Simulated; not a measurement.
System: a slab cut from AcC (slab content Ac₄C₄), space group Fm-3m (No. 225) (cell built by us, not taken from a database).

Structure:
```yaml
crystal:
  lattice:
    - [0.00000, 2.81956, 2.81956]
    - [2.81956, 0.00000, 2.81956]
    - [2.81956, 2.81956, 0.00000]
  atoms:
    - { symbol: Ac, position: [0.50000, 0.50000, 0.50000] }
    - { symbol: C, position: [0.00000, 0.00000, 0.00000] }
```

Calculation: spacing and rumpling of the atomic planes of a slab cut from the relaxed bulk cell along the Miller plane (conventional indices), bottom to top, after all atoms relax, plane waves with PAW datasets, Γ-centred k mesh. Level: PBE, no spin polarisation.

space group in which the indices count 225; Miller index h 1; Miller index k 0; Miller index l 0; top plane AcC; bottom plane AcC; planes 4; surface cell (1, 1); slab thickness as cut 8.46 Å; vacuum 15 Å; surface area 15.9 Å²; surface a 3.987 Å; surface b 3.987 Å; surface angle 90 °; slab atoms 8; wave cutoff 600 eV; k mesh 9×9×1; occupations Gaussian; smearing width 0.1 eV; boundary dipole corrected.

What does the calculation give for the spacing change of each pair of planes? The cases: 1–2; 2–3; 3–4.

1–2 gives −0.159 Å, 3–4 −0.159 Å and 2–3 0.111 Å.

| pair of planes | spacing change (Å) | spacing to next (Å) |
| --- | --- | --- |
| 1–2 | −0.159 | 2.660 |
| 2–3 | 0.111 | 2.931 |
| 3–4 | −0.159 | 2.660 |

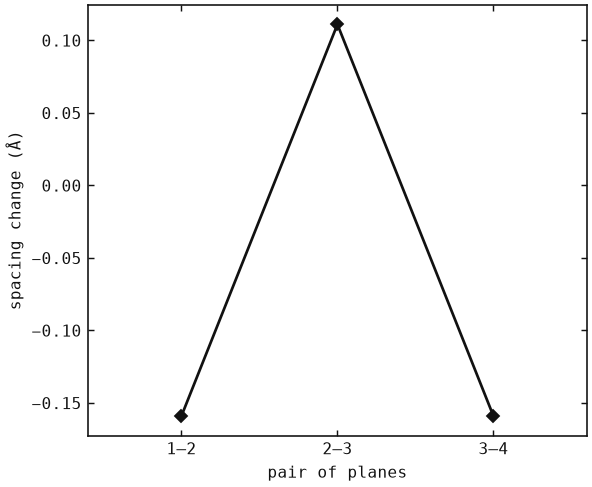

Keep in mind: f shell without a Hubbard U; k mesh lowers the symmetry in the bulk run; no spin-orbit coupling, which matters for these elements; the slab's middle relaxes too; xc potential rough in thin density.

Wall-clock times: PBE single point (3 runs, 2 to 8 atoms), 3.5 to 42 s each; PBE relaxation (8 atoms), 4.1 min. They ran on 2 threads of Arm Neoverse V2. Launch command: `dft run input.yaml --threads 2 --pin off --max-ram 4096MiB --backend cpu --events-out ev --progress --plain --runs-dir out`. Each time covers all that its run computed. The hosts were shared, so the times are rough. The program was a development build.
